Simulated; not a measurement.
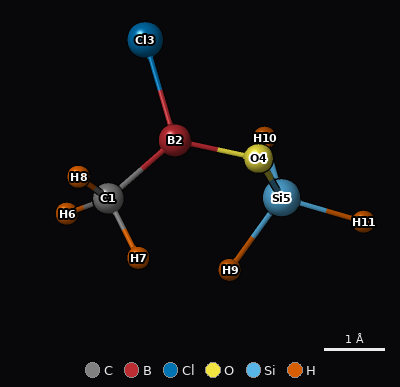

CH6BClOSi (coarse preliminary run), before the relaxation. Style: ball-and-stick. Shown at a tilt.

The start comes from a force field.

Level of theory: RKS PBE-D4/def2-SVP.

Input file:
```yaml
crystal:
  periodic: [false, false, false]
  atoms:
    - {symbol: C, position_ang: [-0.654000, -0.717200, 1.460600]}
    - {symbol: B, position_ang: [0.214800, -0.899100, 0.171800]}
    - {symbol: Cl, position_ang: [1.804900, -1.761600, 0.346400]}
    - {symbol: O, position_ang: [-0.194600, -0.528400, -1.165000]}
    - {symbol: Si, position_ang: [0.282300, 1.059400, -1.471500]}
    - {symbol: H, position_ang: [-0.174500, -0.004100, 2.172900]}
    - {symbol: H, position_ang: [-1.627800, -0.186700, 1.150900]}
    - {symbol: H, position_ang: [-0.883400, -1.633600, 1.916700]}
    - {symbol: H, position_ang: [-0.267400, 2.000700, -0.400900]}
    - {symbol: H, position_ang: [1.753500, 1.115300, -1.400000]}
    - {symbol: H, position_ang: [-0.188400, 1.498200, -2.761300]}
basis:
  gaussian: {orbitals: def2-SVP}
hamiltonian: {xc: pbe, dispersion: d4}
relax: {f_tol: 0.03, max_steps: 200}
```

What does the optimiser find from here?

The largest move after the best rigid fit is that of H9, 1.60 Å. By element the largest moves are H 1.60 Å, O 1.47 Å, Cl 0.75 Å, B 0.47 Å, C 0.38 Å, Si 0.33 Å. Some distances before and after: Cl3–Si5 3.685 → 3.294 Å, B2–O4 1.446 → 1.356 Å, C1–H8 1.049 → 1.109 Å, Si5–H11 1.441 → 1.500 Å. Bond angles that change, for instance: B2–O4–Si5 109.2° → 129.4°, H6–C1–H8 112.0° → 105.8°, O4–Si5–H9 110.6° → 105.0°. Among other motions, groups turn about O4–Si5 by about 125°, B2–O4 by about 90°. The energy falls by 68.4 kJ/mol in 20 geometry steps. The largest force component goes from 3.3 to 0.013 eV/Å. The run took roughly 110 core-seconds on a shared host.

History of the run:

```tsv
step	E − E(0), kJ/mol	largest force component, eV/Å
0	0.00	3.2530
1	-26.99	1.4920
2	-36.46	0.6160
3	-40.31	0.4703
4	-45.78	0.3544
5	-49.88	0.1877
6	-51.79	0.2619
7	-51.96	0.6586
8	-52.55	0.2533
9	-56.11	0.1533
10	-59.14	0.3043
11	-61.83	0.3742
12	-63.25	0.3846
13	-65.48	0.2681
14	-67.09	0.0973
15	-67.45	0.2367
16	-68.04	0.1379
17	-68.31	0.0412
18	-68.38	0.0566
19	-68.39	0.0623
20	-68.43	0.0126
```

Final geometry:

```xyz
11

C    -0.7272   -0.9979    1.7011
B     0.0349   -0.5345    0.4118
Cl    1.3883   -1.5410   -0.2342
O    -0.2684    0.6128   -0.2444
Si    0.4504    1.2857   -1.6419
H    -0.0438   -0.9556    2.5766
H    -1.6084   -0.3632    1.9156
H    -1.0484   -2.0567    1.6197
H    -0.3105    2.5503   -1.8989
H     1.8949    1.5947   -1.3814
H     0.3036    0.3483   -2.8033
```

After the run, drawn alike:

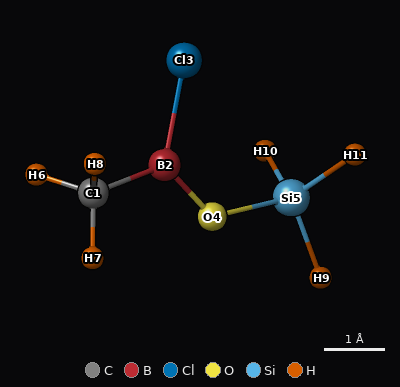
